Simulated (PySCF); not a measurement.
# C₄H₁₄Al₂O₂ ((Me2Al-mu-OH)2): what the fields show

```tsv
atom	x (Å)	y (Å)	z (Å)
Al	-0.4455	1.2692	0.5235
C	-2.0009	2.0917	-0.3390
C	0.4797	2.1155	2.0271
O	-0.7001	-0.5665	0.7949
Al	0.4583	-1.2738	-0.4946
C	2.0126	-2.1576	0.3038
C	-0.5310	-2.0587	-1.9932
O	0.7518	0.5602	-0.7306
H	-2.8168	2.2878	0.3781
H	-2.4131	1.4537	-1.1385
H	-1.7521	3.0661	-0.7942
H	1.3274	1.5107	2.3895
H	-0.1976	2.2763	2.8840
H	0.8774	3.1105	1.7615
H	-1.3527	-1.0136	1.3352
H	1.7689	-3.1682	0.6746
H	2.4219	-1.5870	1.1540
H	2.8304	-2.2862	-0.4266
H	0.1354	-2.3347	-2.8287
H	-1.2939	-1.3710	-2.3947
H	-1.0540	-2.9859	-1.6999
H	1.3299	1.0166	-1.3431
```

Geometry: PBE0-D3(BJ)/def2-SVP.

Theory: PBE0/pcSseg-1 Al:pcSseg-2, SCF density, gas phase, non-relativistic in PySCF.

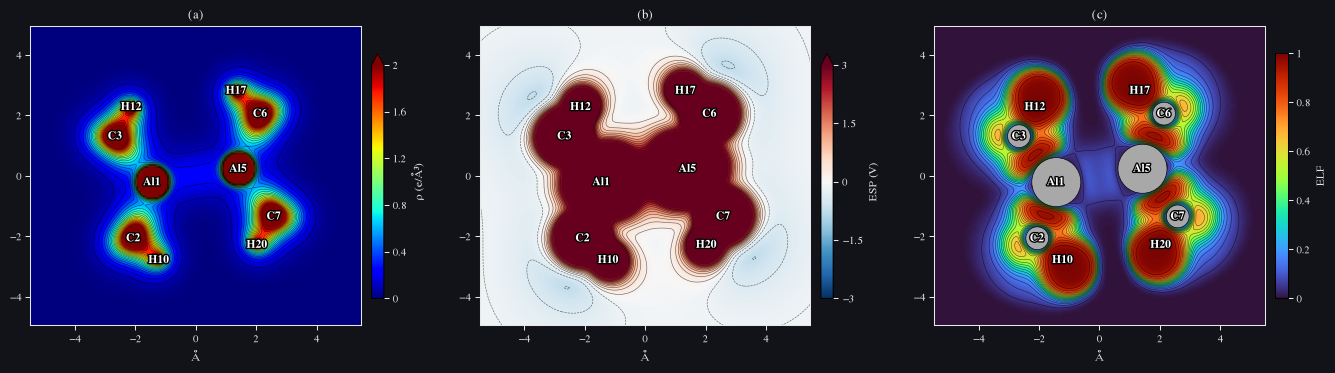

Figure 1. (a) total electron density; (b) molecular electrostatic potential; (c) electron localisation function on the plane of atoms Al1, C3 and H12. Grey discs cover the atomic cores in the ELF map.

**Interpret the plot.**

The section cuts through Al, C and H sites. C–Al (1.96 Å): the density is about 0.75 e/Å³ at the midpoint; the ELF peaks at about 0.95 between the atoms: a polar covalent bond. C–H (1.10 Å): ρ is about 1.9 e/Å³ halfway; the ELF climbs to about 1 towards the hydrogen, as it does in any bond to H (an ordinary covalent bond to hydrogen). In this plane, outside the dense part of the molecule, the potential is most negative (−0.7 V) near C3 and C6.

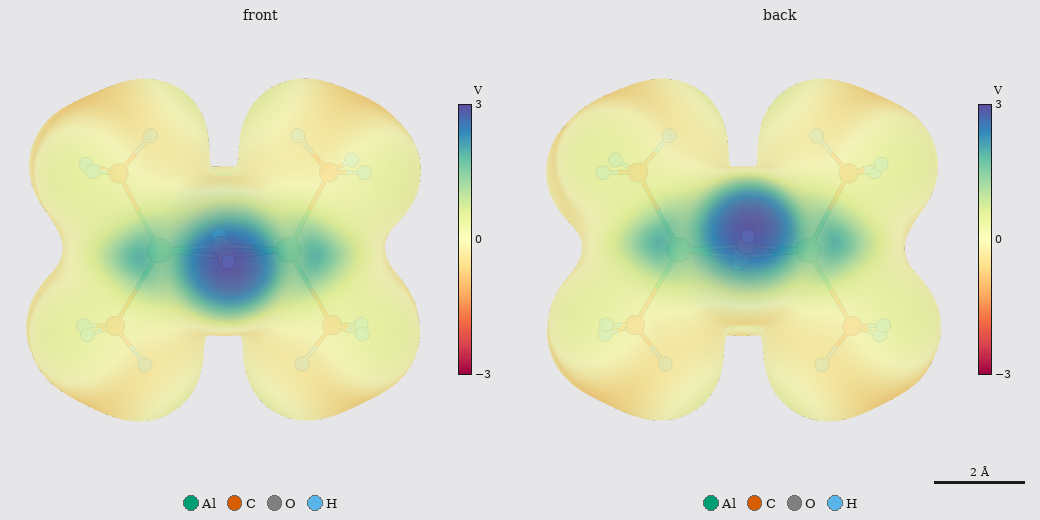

Figure 2. The electrostatic potential painted on the density surface at 0.002 e/bohr³, seen from the front and from behind; red is negative and blue positive.

**Where is the surface potential most negative and most positive?**

The most negative region (about −0.7 V) lies over C2, C3, C6 and C7, the most positive (about +2.9 V) over H15 and H22.

**How polar is the molecule by this calculation?**

Its dipole moment is 0.12 D.

Time and hardware: the PBE0/pcSseg-1 Al:pcSseg-2 NMR shielding run behind this (22 atoms in its input) took 38 s of wall time on 2 threads of Intel Xeon at 2.6 GHz, with a peak memory of 2.1 GiB. The host was shared, so the time is rough.
